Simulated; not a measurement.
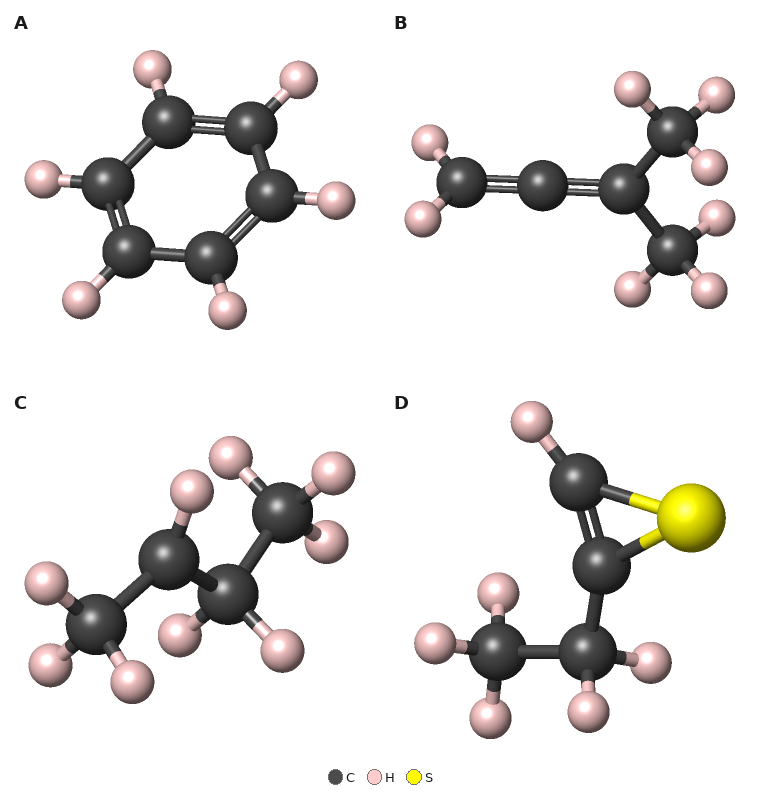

The picture comes from a calculation with the program.

> Match each picture to its SMILES.
(1) C[CH]CC
(2) C=C=C(C)C
(3) CCC1=CS1
(4) c1ccccc1

A is (4), B is (2), C is (1), D is (3).

Time and hardware: 4 timed runs behind this (inputs of 11 to 13 atoms) took 9 to 15 s of wall time each, on 4 threads of Arm Neoverse V1 or Arm Neoverse V2. The hosts were shared, and the program was a development build.
